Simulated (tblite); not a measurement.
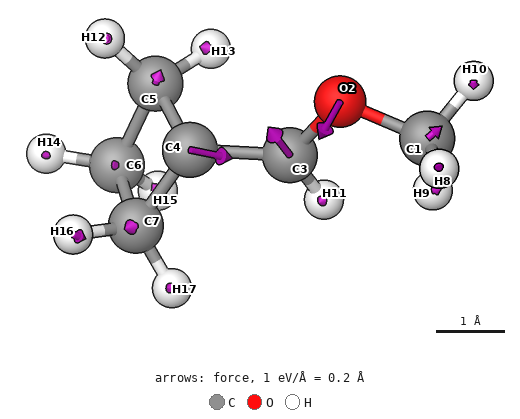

Starting geometry of C6H10O (charge +1, multiplicity 2) with the computed forces as purple arrows. The picture is a ball-and-stick view, seen at a tilt.

These are results of GFN2-xTB geometry optimisation, gas phase in tblite 0.8.0, not measurements. 

Q: Is this structure relaxed? If not, where do the atoms go?

A: It isn't relaxed: the largest force vector, on C4, is 4.04 eV/Å. The final displacements have little in common with the starting forces (cosine between the two patterns 0.24). The atom that moves furthest after the best rigid fit is H11 (1.43 Å). Largest moves by element: H 1.43 Å, C 0.76 Å, O 0.55 Å. Among the contacts that change: C3–C4 1.485 → 1.377 Å, O2–C3 1.356 → 1.303 Å, C4–C5 1.519 → 1.477 Å, C7–H16 1.133 → 1.093 Å. Among the angles between lasting bonds that change: C3–C4–C5 109.1° → 133.7°, C3–C4–C7 118.3° → 132.9°, C1–O2–C3 107.7° → 120.2°. Among other motions, torsion angles change about C1–O2 by about 45°, O2–C3 by about 20°. The energy falls by 205.4 kJ/mol in 98 geometry steps.

The GFN2-xTB geometry optimisation behind this (17 atoms in its input) needed 0.5 s (wall time) on one thread of Arm Neoverse V2, with a peak memory of 0.18 GiB. The host was shared, so the time is rough.
